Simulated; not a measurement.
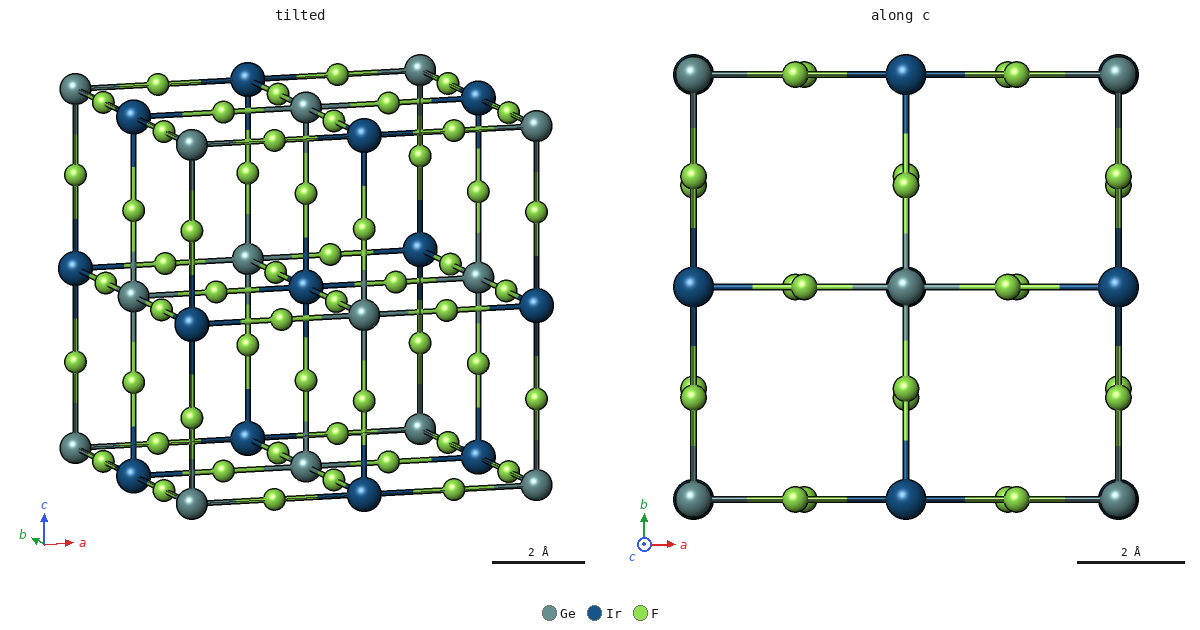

Crystal structure, ball-and-stick style, seen slightly off an axis and along the c axis. Thin lines show the conventional unit cell, with boundary atoms drawn in all their periodic places. Cell: a = 7.97 Å, b = 7.97 Å, c = 7.97 Å, α = 90.00°, β = 90.00°, γ = 90.00°.

The starting point was a structure type filled with these elements by a generator (whether the compound takes this form wasn't checked). Earlier steps of the study, as a rule a relaxation of our own, may have changed the cell and positions, so they can lie some per cent off the listed ones. It went into a calculation with the program.

Q: What can be read from this drawing?

A: Its composition is GeIrF6. The atoms follow space group Fm-3m (No. 225); the Bravais lattice is face-centred cubic. One cell contains 4 Ge, 4 Ir, 24 F, 32 atoms in all. About every Ge there are six F in an octahedral arrangement at about 1.9 Å. Each Ir atom is coordinated by six F in an octahedral arrangement at about 2.1 Å. F is linked to one Ge and one Ir in a nearly linear arrangement (about 1.9 Å to Ge, 2.1 Å to Ir). The bonds build a three-dimensional framework.

Setup: DFT PBE, scalar-relativistic, plane waves, PAW; a 420 eV plane-wave basis, k-points about 0.17 Å⁻¹ apart, Gaussian smearing of 0.1 eV, no spin polarisation.

Q: Metal or not?

A: A metal: bands cross the Fermi level.

Q: Predict the Bader charges.

A: Ge +2.40 e; Ir +1.57 e; F -0.66 e.

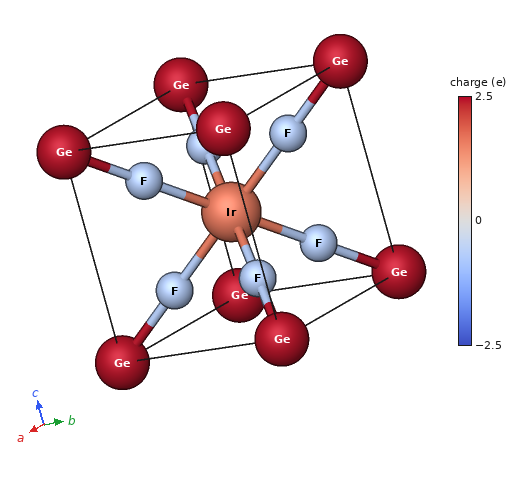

The atoms coloured by those charges. The run's cell of 8 atoms is drawn, so axes and origin can differ from the first picture.

Q: Is the structure relaxed at this level of theory?

A: Yes. The largest force is 0.01 eV/Å. The pressure is 0.0 GPa, close to zero.

Run time: the PBE single point behind this (8 atoms in its input) took 3.7 min of wall time on one thread of Intel Xeon at 2.5 GHz (Skylake/Cascade Lake), with a peak memory of 0.64 GiB. Launch command: `dft run input.yaml --threads 1 --pin off --max-ram 2560MiB --backend cpu --events-out ev --progress --plain --runs-dir out`. The host was shared, so the time is rough. The program was a development build.
